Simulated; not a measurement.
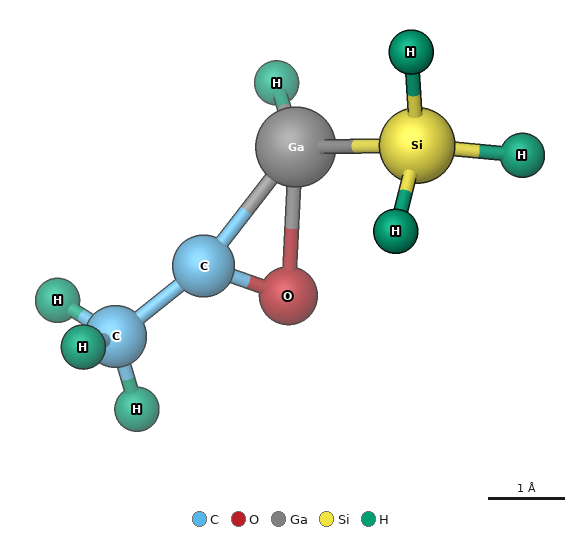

This is the input geometry for a relaxation of C$_{2}$H$_{7}$GaOSi. Style: ball-and-stick. Shown from a free direction.

The start comes from GFN2-xTB.

Method: RKS PBE0-D4/def2-TZVP.

Input file:
```yaml
crystal:
  periodic: [false, false, false]
  atoms:
    - {symbol: C, position_ang: [-0.531630, -0.335360, 2.466110]}
    - {symbol: C, position_ang: [-0.417320, -0.425420, 0.981340]}
    - {symbol: O, position_ang: [0.408650, -1.255310, 0.493400]}
    - {symbol: Ga, position_ang: [-0.665270, -0.276030, -0.998690]}
    - {symbol: Si, position_ang: [0.933360, 0.909910, -2.328910]}
    - {symbol: H, position_ang: [0.170630, -1.001480, 2.968920]}
    - {symbol: H, position_ang: [-0.363630, 0.697530, 2.771890]}
    - {symbol: H, position_ang: [-1.555250, -0.591740, 2.741670]}
    - {symbol: H, position_ang: [-1.869320, -1.290780, -1.277950]}
    - {symbol: H, position_ang: [1.853850, 1.629860, -1.427710]}
    - {symbol: H, position_ang: [1.738750, 0.025500, -3.189120]}
    - {symbol: H, position_ang: [0.297180, 1.913320, -3.200940]}
basis:
  gaussian: {orbitals: def2-TZVP}
hamiltonian: {xc: pbe0, dispersion: d4}
relax: {f_tol: 0.005, max_steps: 150}
```

Launched with:
```bash
dft run in.yaml --threads 4 --pin off --events-out ev --progress --plain --max-ram 10444MiB
```

**Where does the relaxation end?**

The largest move after the best rigid fit is that of H12, 0.65 Å. Largest moves by element: H 0.65 Å, O 0.59 Å, C 0.42 Å, Ga 0.19 Å, Si 0.14 Å. Some distances before and after: O3–Ga4 2.083 → 2.498 Å, C2–O3 1.268 → 1.220 Å, Ga4–H9 1.599 → 1.569 Å, Si5–H11 1.473 → 1.489 Å. Bond angles that change, for instance: C1–C2–Ga4 166.1° → 138.2°, O3–C2–Ga4 75.5° → 99.2°, C2–Ga4–H9 102.6° → 115.7°. The energy falls by 21.4 kJ/mol in 27 accepted moves (28 points after the start). The largest force component goes from 1.5 to 0.003 eV/Å. The line search rejected the trial step at point 3 of the run, counted from 0.

History of the run:

```tsv
step	E − E(0), kJ/mol	largest force component, eV/Å	note
0	0.00	1.4860	
1	-7.63	1.4259	
2	-11.66	1.0497	
3	-5.86	2.1789	rejected
4	-14.72	0.2956	
5	-17.87	0.2463	
6	-20.10	0.1364	
7	-20.85	0.0713	
8	-21.04	0.0584	
9	-21.09	0.0486	
10	-21.10	0.0587	
11	-21.14	0.0187	
12	-21.15	0.0053	
13	-21.16	0.0111	
14	-21.17	0.0146	
15	-21.19	0.0229	
16	-21.20	0.0229	
17	-21.23	0.0345	
18	-21.25	0.0334	
19	-21.28	0.0328	
20	-21.29	0.0495	
21	-21.31	0.0397	
22	-21.32	0.0201	
23	-21.34	0.0092	
24	-21.34	0.0134	
25	-21.35	0.0094	
26	-21.35	0.0056	
27	-21.35	0.0057	
28	-21.35	0.0030
```

The structure at the end:

```xyz
12

C    -0.5471   -0.2225    2.3311
C    -0.1719   -0.7618    0.9937
O     0.6404   -1.6612    0.8515
Ga   -0.6307   -0.4425   -0.9203
Si    0.8696    0.9256   -2.2103
H    -0.0080   -0.7347    3.1310
H    -0.3338    0.8506    2.3560
H    -1.6270   -0.3299    2.4707
H    -1.7461   -1.3711   -1.5170
H     2.0600    1.3311   -1.4146
H     1.3390    0.2474   -3.4494
H     0.1557    2.1690   -2.6223
```

The end point in the same view:

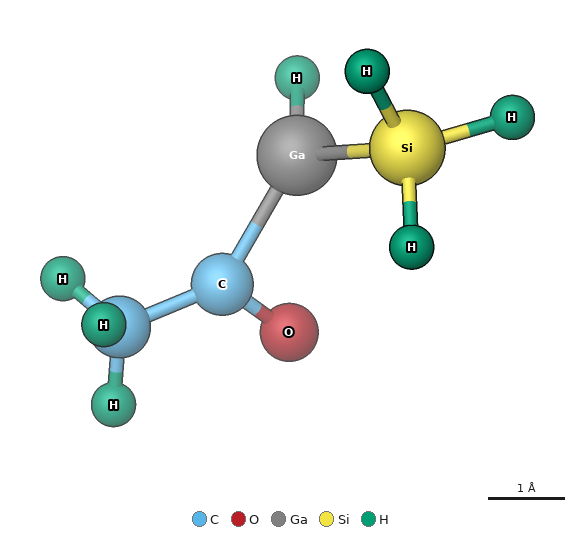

Time and hardware: the PBE0-D4/def2-TZVP relaxation behind this (12 atoms in its input) took 2.1 min of wall time on 4 threads of Arm Neoverse V2. The host was shared with other jobs. The program was a development build.
